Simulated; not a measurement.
## Geometry relaxation, with input and output: CH₅AlBrF (part 2 of 2)

The same run, continued: CH₅AlBrF; RKS PBE0-D4/def2-TZVP. The geometry is a transition state displaced along its imaginary mode. The reaction was set up to form Al1–Br6 and H2–H5 and to break Al1–H2 and H5–Br6 (atoms counted from 1 in the order of the input); sticks are drawn by distance alone.

Geometry of the input (Å):
```
Al -0.5658  0.2778  -0.2875
H  0.1283  0.9216  -1.7061
C  0.2987  -1.2377  0.5549
F  -2.2095  0.4939  -0.2304
H  0.3893  1.6682  -1.0466
Br 0.5264  2.4590  0.4526
H  1.3845  -1.1640  0.4538
H  0.0634  -1.1971  1.6245
H  -0.0154  -2.2216  0.1850
```

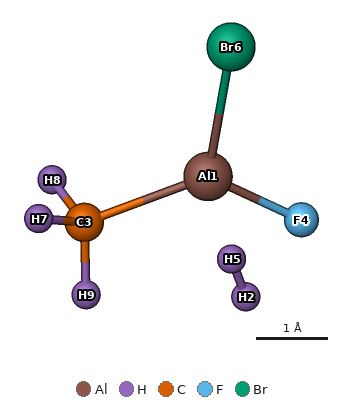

**Figure 1.** The geometry at step 19 of the log (ball-and-stick view, seen at a tilt; atoms are numbered from 1 in the order of the input).

### Trajectory as extended XYZ, continued
```
9
Properties=species:S:1:pos:R:3:forces:R:3 step=6 energy=-80469.09666
Al   -0.5239    0.5391    0.1771   -0.0978   0.4821   0.4769
H     0.0041    0.6739   -1.9111    0.0206  -0.0091  -0.0877
C     0.3185   -1.1308    0.5964    0.1156  -0.1810   0.0014
F    -2.0875    0.6217   -0.3482    0.1057   0.0047  -0.0731
H     0.4384    1.2278   -1.6300   -0.0052  -0.0103  -0.0206
Br    0.3602    2.4845    1.0187   -0.1445  -0.2999  -0.1899
H     1.3992   -1.0631    0.4487    0.0209  -0.0440  -0.0199
H     0.1599   -1.3943    1.6472   -0.0267   0.0953  -0.0070
H    -0.0690   -1.9587    0.0012    0.0113  -0.0377  -0.0802
9
Properties=species:S:1:pos:R:3:forces:R:3 step=7 energy=-80469.10849
Al   -0.5574    0.5877    0.2729   -0.0495  -0.0198  -0.1281
H     0.0411    0.5474   -1.8962    0.0349   0.0908   0.0385
C     0.3239   -1.0996    0.5559   -0.0452  -0.0225   0.2424
F    -2.0855    0.6590   -0.3518    0.0585   0.0362   0.0917
H     0.4427    1.1068   -1.5808    0.0289   0.0125  -0.1726
Br    0.3306    2.5125    1.0645   -0.0582  -0.0412  -0.0208
H     1.4017   -1.0259    0.3948    0.0048   0.0244  -0.0159
H     0.1773   -1.3824    1.6038    0.0531  -0.1032  -0.0062
H    -0.0746   -1.9055   -0.0631   -0.0274   0.0228  -0.0289
9
Properties=species:S:1:pos:R:3:forces:R:3 step=9 energy=-80469.11680 accepted=F
Al   -0.5420    0.5613    0.2693   -0.1784  -0.0249   0.0409
H     0.0100    0.6418   -1.9910    0.4459   0.5237   0.2314
C     0.3183   -1.1251    0.6093    0.0353  -0.0984   0.0561
F    -2.0824    0.6474   -0.3208    0.0924  -0.0100  -0.0149
H     0.4848    1.2005   -1.7311   -0.4587  -0.5383  -0.2155
Br    0.3187    2.4750    1.0773    0.0526   0.1299   0.0145
H     1.3965   -1.0501    0.4492    0.0157  -0.0207  -0.0258
H     0.1745   -1.4240    1.6542   -0.0163   0.0524  -0.0530
H    -0.0784   -1.9268   -0.0165    0.0116  -0.0137  -0.0337
9
Properties=species:S:1:pos:R:3:forces:R:3 step=10 energy=-80469.12857
Al   -0.5470    0.5684    0.2827   -0.1148   0.0136  -0.0243
H     0.0190    0.6238   -1.9736    0.0113   0.0192   0.0023
C     0.3203   -1.1216    0.6004    0.0045  -0.0642   0.0871
F    -2.0772    0.6547   -0.3347    0.0954  -0.0048   0.0361
H     0.4665    1.1718   -1.7100   -0.0033  -0.0118  -0.0091
Br    0.3202    2.4924    1.0809   -0.0012   0.0218  -0.0112
H     1.3985   -1.0463    0.4394    0.0038  -0.0022  -0.0164
H     0.1757   -1.4222    1.6446    0.0037   0.0124  -0.0494
H    -0.0761   -1.9209   -0.0297    0.0007   0.0160  -0.0151
9
Properties=species:S:1:pos:R:3:forces:R:3 step=11 energy=-80469.12915
Al   -0.5465    0.5624    0.2878    0.0115  -0.0014  -0.0035
H     0.0288    0.6390   -1.9753    0.0026  -0.0003  -0.0070
C     0.3196   -1.1304    0.6079    0.0059   0.0285  -0.0032
F    -2.0779    0.6391   -0.3165   -0.0149   0.0055  -0.0038
H     0.4586    1.1977   -1.7062   -0.0016  -0.0121  -0.0033
Br    0.3303    2.5015    1.0391   -0.0027   0.0190   0.0130
H     1.3991   -1.0539    0.4581    0.0068  -0.0030   0.0003
H     0.1586   -1.4375    1.6455    0.0011  -0.0277   0.0014
H    -0.0706   -1.9178   -0.0404   -0.0087  -0.0086   0.0060
9
Properties=species:S:1:pos:R:3:forces:R:3 step=12 energy=-80469.12960
Al   -0.5482    0.5674    0.2943   -0.0019  -0.0101   0.0006
H     0.0290    0.6281   -1.9837    0.0158   0.0234   0.0125
C     0.3198   -1.1266    0.6063    0.0031   0.0153   0.0113
F    -2.0788    0.6476   -0.3127   -0.0011  -0.0007  -0.0042
H     0.4685    1.1804   -1.7153   -0.0161  -0.0257  -0.0112
Br    0.3194    2.5054    1.0583    0.0027   0.0115   0.0013
H     1.3988   -1.0498    0.4516    0.0026  -0.0015  -0.0019
H     0.1647   -1.4399    1.6434    0.0007  -0.0117  -0.0093
H    -0.0733   -1.9126   -0.0423   -0.0058  -0.0003   0.0009
9
Properties=species:S:1:pos:R:3:forces:R:3 step=14 energy=-80469.12986
Al   -0.5455    0.5710    0.2991   -0.0059   0.0023   0.0105
H     0.0060    0.6368   -1.9823   -0.0034  -0.0015  -0.0028
C     0.3218   -1.1236    0.6089   -0.0016   0.0036  -0.0107
F    -2.0743    0.6465   -0.3140    0.0008   0.0001  -0.0023
H     0.4852    1.1546   -1.7162    0.0034   0.0003   0.0030
Br    0.3149    2.5143    1.0594    0.0013  -0.0004  -0.0019
H     1.4012   -1.0470    0.4574    0.0026  -0.0033   0.0014
H     0.1620   -1.4528    1.6399   -0.0011   0.0021   0.0010
H    -0.0714   -1.8997   -0.0521    0.0038  -0.0032   0.0018
9
Properties=species:S:1:pos:R:3:forces:R:3 step=15 energy=-80469.12990
Al   -0.5453    0.5724    0.3012   -0.0045   0.0022   0.0011
H    -0.0060    0.6431   -1.9836    0.0150   0.0175   0.0100
C     0.3227   -1.1221    0.6089   -0.0027  -0.0021  -0.0106
F    -2.0727    0.6462   -0.3158    0.0005   0.0016   0.0021
H     0.4927    1.1404   -1.7120   -0.0133  -0.0162  -0.0116
Br    0.3144    2.5168    1.0594   -0.0004  -0.0027  -0.0005
H     1.4025   -1.0453    0.4600    0.0013  -0.0011   0.0023
H     0.1603   -1.4556    1.6379   -0.0001   0.0018   0.0046
H    -0.0688   -1.8958   -0.0561    0.0043  -0.0010   0.0025
9
Properties=species:S:1:pos:R:3:forces:R:3 step=16 energy=-80469.12993
Al   -0.5465    0.5724    0.3015   -0.0057   0.0017   0.0001
H    -0.0092    0.6464   -1.9834    0.0181   0.0198   0.0081
C     0.3226   -1.1218    0.6083   -0.0011  -0.0061  -0.0029
F    -2.0744    0.6467   -0.3148    0.0066   0.0008   0.0018
H     0.4987    1.1361   -1.7148   -0.0196  -0.0195  -0.0092
Br    0.3133    2.5160    1.0612   -0.0004  -0.0019  -0.0004
H     1.4024   -1.0444    0.4595   -0.0004   0.0007   0.0010
H     0.1610   -1.4546    1.6379   -0.0003   0.0035   0.0011
H    -0.0681   -1.8968   -0.0554    0.0027   0.0010   0.0005
9
Properties=species:S:1:pos:R:3:forces:R:3 step=17 energy=-80469.12996
Al   -0.5466    0.5718    0.3015   -0.0047   0.0010  -0.0040
H    -0.0136    0.6513   -1.9862    0.0099   0.0114   0.0049
C     0.3228   -1.1222    0.6086    0.0007  -0.0054   0.0039
F    -2.0739    0.6474   -0.3160    0.0062  -0.0003   0.0026
H     0.5001    1.1335   -1.7160   -0.0109  -0.0113  -0.0054
Br    0.3141    2.5144    1.0625   -0.0003  -0.0010   0.0003
H     1.4029   -1.0441    0.4618   -0.0010   0.0015  -0.0001
H     0.1601   -1.4536    1.6385   -0.0001   0.0021  -0.0014
H    -0.0659   -1.8986   -0.0546    0.0003   0.0019  -0.0009
9
Properties=species:S:1:pos:R:3:forces:R:3 step=19 energy=-80469.13002
Al   -0.5450    0.5709    0.3009    0.0037   0.0023  -0.0026
H    -0.0369    0.6723   -1.9914    0.0206   0.0172   0.0101
C     0.3243   -1.1227    0.6105    0.0022   0.0008   0.0044
F    -2.0704    0.6475   -0.3204   -0.0031  -0.0005  -0.0003
H     0.5102    1.1157   -1.7193   -0.0208  -0.0184  -0.0104
Br    0.3158    2.5119    1.0650   -0.0006   0.0007   0.0014
H     1.4052   -1.0421    0.4716   -0.0008   0.0000  -0.0004
H     0.1549   -1.4544    1.6393    0.0001  -0.0021  -0.0018
H    -0.0582   -1.8991   -0.0561   -0.0013   0.0001  -0.0005
9
Properties=species:S:1:pos:R:3:forces:R:3 step=20 energy=-80469.13003
Al   -0.5444    0.5716    0.3004    0.0029   0.0003   0.0043
H    -0.0416    0.6760   -1.9929    0.0180   0.0151   0.0105
C     0.3247   -1.1220    0.6104    0.0022   0.0022   0.0012
F    -2.0703    0.6479   -0.3200   -0.0035   0.0001  -0.0034
H     0.5136    1.1081   -1.7196   -0.0183  -0.0150  -0.0102
Br    0.3149    2.5122    1.0675    0.0000   0.0001  -0.0010
H     1.4058   -1.0412    0.4728   -0.0003  -0.0008  -0.0002
H     0.1540   -1.4545    1.6387   -0.0001  -0.0015  -0.0009
H    -0.0569   -1.8979   -0.0573   -0.0009  -0.0004  -0.0005
9
Properties=species:S:1:pos:R:3:forces:R:3 step=21 energy=-80469.13006
Al   -0.5435    0.5726    0.3014    0.0056   0.0001   0.0025
H    -0.0497    0.6796   -1.9917    0.0135   0.0112   0.0064
C     0.3256   -1.1212    0.6107   -0.0004   0.0017   0.0005
F    -2.0679    0.6489   -0.3226   -0.0054   0.0000  -0.0013
H     0.5163    1.0989   -1.7213   -0.0125  -0.0103  -0.0071
Br    0.3144    2.5133    1.0699   -0.0008  -0.0017  -0.0014
H     1.4069   -1.0401    0.4757   -0.0001  -0.0002   0.0002
H     0.1524   -1.4565    1.6376    0.0003  -0.0009   0.0004
H    -0.0545   -1.8955   -0.0598   -0.0003   0.0000  -0.0003
9
Properties=species:S:1:pos:R:3:forces:R:3 step=22 energy=-80469.13007
Al   -0.5436    0.5728    0.3019    0.0042  -0.0005   0.0042
H    -0.0561    0.6873   -1.9918    0.0086   0.0068   0.0016
C     0.3259   -1.1209    0.6112   -0.0011   0.0000  -0.0010
F    -2.0680    0.6484   -0.3225   -0.0017   0.0001  -0.0020
H     0.5223    1.0906   -1.7240   -0.0098  -0.0070  -0.0021
Br    0.3133    2.5135    1.0708   -0.0004  -0.0008  -0.0008
H     1.4074   -1.0396    0.4773   -0.0002   0.0002   0.0001
H     0.1519   -1.4575    1.6376   -0.0001   0.0009   0.0001
H    -0.0533   -1.8947   -0.0605    0.0004   0.0004  -0.0002
9
Properties=species:S:1:pos:R:3:forces:R:3 step=24 energy=-80469.13009
Al   -0.5429    0.5729    0.3027    0.0011  -0.0010  -0.0001
H    -0.0644    0.6966   -1.9943    0.0083   0.0058   0.0040
C     0.3266   -1.1207    0.6120   -0.0011  -0.0009  -0.0007
F    -2.0665    0.6484   -0.3241   -0.0002   0.0001   0.0000
H     0.5263    1.0803   -1.7245   -0.0085  -0.0059  -0.0041
Br    0.3129    2.5138    1.0719   -0.0001  -0.0001   0.0004
H     1.4083   -1.0389    0.4803   -0.0001   0.0002   0.0003
H     0.1506   -1.4587    1.6375    0.0001   0.0010  -0.0001
H    -0.0511   -1.8936   -0.0615    0.0006   0.0008   0.0003
9
Properties=species:S:1:pos:R:3:forces:R:3 step=25 energy=-80469.13009
Al   -0.5427    0.5730    0.3027    0.0003  -0.0001   0.0002
H    -0.0670    0.6993   -1.9943    0.0020   0.0016   0.0008
C     0.3268   -1.1206    0.6120   -0.0003  -0.0002  -0.0005
F    -2.0661    0.6485   -0.3245   -0.0001   0.0002  -0.0002
H     0.5277    1.0766   -1.7252   -0.0023  -0.0017  -0.0011
Br    0.3128    2.5137    1.0726   -0.0001  -0.0002   0.0002
H     1.4086   -1.0385    0.4812    0.0001  -0.0001   0.0002
H     0.1501   -1.4587    1.6374    0.0001   0.0002   0.0000
H    -0.0503   -1.8933   -0.0620    0.0003   0.0003   0.0004
9
Properties=species:S:1:pos:R:3:forces:R:3 step=26 energy=-80469.13010
Al   -0.5420    0.5733    0.3029   -0.0008   0.0007  -0.0002
H    -0.0736    0.7055   -1.9950    0.0030   0.0021   0.0012
C     0.3274   -1.1203    0.6124    0.0006   0.0002  -0.0003
F    -2.0649    0.6489   -0.3258    0.0002   0.0002   0.0001
H     0.5306    1.0684   -1.7271   -0.0031  -0.0021  -0.0013
Br    0.3124    2.5136    1.0747   -0.0001  -0.0002  -0.0001
H     1.4094   -1.0377    0.4838    0.0001  -0.0002   0.0001
H     0.1488   -1.4591    1.6372    0.0000  -0.0005   0.0002
H    -0.0481   -1.8925   -0.0631    0.0000  -0.0003   0.0004
9
Properties=species:S:1:pos:R:3:forces:R:3 step=27 energy=-80469.13010 accepted=F
Al   -0.5413    0.5735    0.3032   -0.0014   0.0013  -0.0011
H    -0.0839    0.7168   -1.9964    0.0177   0.0097   0.0079
C     0.3282   -1.1199    0.6129    0.0017   0.0007   0.0004
F    -2.0634    0.6493   -0.3276    0.0004   0.0002   0.0003
H     0.5357    1.0550   -1.7298   -0.0176  -0.0097  -0.0076
Br    0.3119    2.5133    1.0773   -0.0001   0.0000   0.0000
H     1.4106   -1.0366    0.4876   -0.0002  -0.0002  -0.0001
H     0.1470   -1.4598    1.6369   -0.0001  -0.0010   0.0002
H    -0.0449   -1.8917   -0.0643   -0.0004  -0.0009   0.0000
9
Properties=species:S:1:pos:R:3:forces:R:3 step=29 energy=-80469.13010 accepted=F
Al   -0.5413    0.5735    0.3035    0.0007   0.0011  -0.0029
H    -0.0840    0.7165   -1.9958    0.0067   0.0036   0.0028
C     0.3283   -1.1199    0.6130    0.0002   0.0003   0.0013
F    -2.0629    0.6496   -0.3286   -0.0010  -0.0001   0.0014
H     0.5349    1.0553   -1.7296   -0.0059  -0.0036  -0.0031
Br    0.3120    2.5133    1.0773   -0.0005  -0.0004   0.0005
H     1.4106   -1.0366    0.4876   -0.0002   0.0001   0.0000
H     0.1471   -1.4600    1.6369    0.0003  -0.0009  -0.0001
H    -0.0449   -1.8917   -0.0643   -0.0004  -0.0001   0.0000
9
Properties=species:S:1:pos:R:3:forces:R:3 step=30 energy=-80469.13010
Al   -0.5417    0.5735    0.3030   -0.0005   0.0003   0.0009
H    -0.0807    0.7140   -1.9958    0.0009   0.0006   0.0002
C     0.3280   -1.1199    0.6127    0.0004   0.0001  -0.0002
F    -2.0641    0.6493   -0.3269    0.0005   0.0001  -0.0005
H     0.5347    1.0584   -1.7292   -0.0012  -0.0007  -0.0002
Br    0.3117    2.5133    1.0768    0.0000   0.0000  -0.0002
H     1.4102   -1.0369    0.4861    0.0000  -0.0001  -0.0001
H     0.1479   -1.4595    1.6371   -0.0001   0.0000   0.0000
H    -0.0461   -1.8920   -0.0637    0.0000  -0.0002   0.0000
```

### Summary

- outcome: converged
- total energy: −80469.1301 eV
- mean-field energy: −80468.9860 eV
- dispersion energy: −0.1441 eV
- SCF solution under orbital rotations: stable
- largest force (length of the vector) at the end: 0.001 eV/Å
- dipole moment: 2.29 D
- hardware: 4 threads of Arm Neoverse V2, 23 GiB of memory available, shared host
- wall time: 89 s (CPU time 5.6 min)
- peak memory: 0.46 GiB
